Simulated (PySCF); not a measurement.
**C₃H₆O₂Si: density, localisation and related maps**

Input file:

```
{"job": {"kind": "nmr", "xc": "PBE0", "basis": "pcSseg-1"}, "charge": 0, "multiplicity": 1}
C      1.964152     0.938200     0.133060
C      0.786194     0.369035    -0.008659
C      0.209328    -0.923833     0.502140
Si    -1.296817    -0.404163    -0.556641
O     -2.745274    -0.033800     0.058794
O     -0.268185     0.905827    -0.737515
H      2.193663     1.881798    -0.327477
H      2.729771     0.465187     0.720040
H      0.783902    -1.798414     0.211261
H      0.096787    -0.933930     1.584509
H     -1.594615    -1.114986    -1.779202
H     -2.857706     0.648393     0.717793
```

Launched as:

```sh
OMP_NUM_THREADS=1 python probes_run.py task.json out
```

Geometry: GFN2-xTB.

Theory: PBE0/pcSseg-1, SCF density, gas phase, non-relativistic in PySCF 2.14.0.

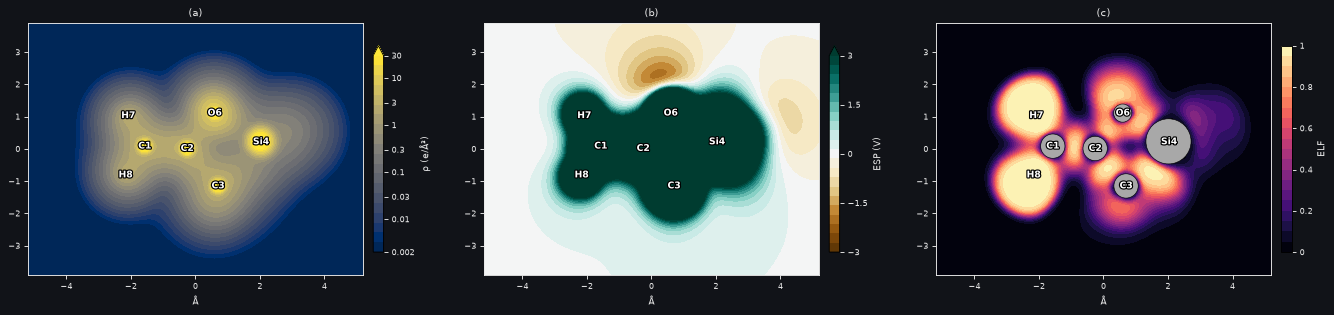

Figure 1. (a) total electron density; (b) electrostatic potential; (c) ELF on the plane of atoms C1, C2 and C3. Grey discs cover the atomic cores in the ELF map.

Q: Read the bonding off the picture.

A: The section cuts through C, Si, O and H sites.
C–C (1.32 Å): ρ at the midpoint is about 2.4 e/Å³; the ELF peaks at about 0.90 between the atoms; a multiple bond.
C–O (1.39 Å): ρ at the midpoint is about 2.2 e/Å³, with its minimum of 1.9 e/Å³ about 0.5 Å from C; the ELF peaks at about 0.90 between the atoms (a polar covalent bond).
C–Si (1.91 Å): the density is about 0.89 e/Å³ at the midpoint; the ELF peaks at about 0.95 between the atoms (localised, covalent bonding).
C–C (1.51 Å): the density is about 1.7 e/Å³ at the midpoint; the ELF peaks at about 0.95 between the atoms (a covalent bond).
Si–O (1.68 Å): ρ at the midpoint is about 1.1 e/Å³; the ELF peaks at about 0.90 between the atoms: a polar covalent bond.
The ELF also peaks beside O6, away from the bonds: lone-pair regions.
In this plane, outside the dense part of the molecule, the potential is most negative (−2.0 V) near O6.

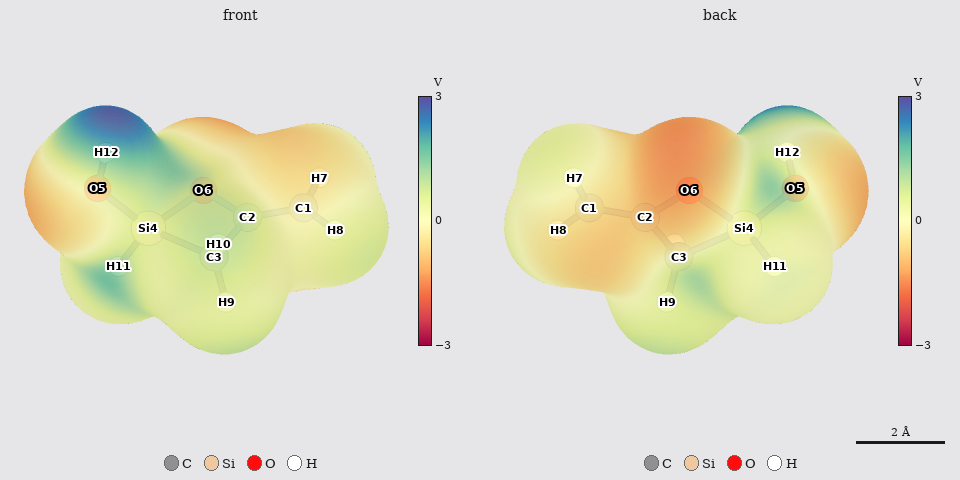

Figure 2. The electrostatic potential painted on the density surface at 0.002 e/bohr³, seen from the front and from behind; the colour scale runs from red (negative) to blue (positive).

Q: Where is the surface potential most negative and most positive?

A: The most negative region (about −1.5 V) lies over O6, the most positive (about +2.8 V) over H12. O6 is a likely acceptor of a hydrogen bond.

Q: How polar is the molecule by this calculation?

A: Its dipole moment is 1.83 D.

The PBE0/pcSseg-1 NMR shielding run behind this (12 atoms in its input) took 19 s of wall time on one thread of Arm Neoverse V1, with a peak memory of 0.68 GiB. The host was shared, so the time is rough.
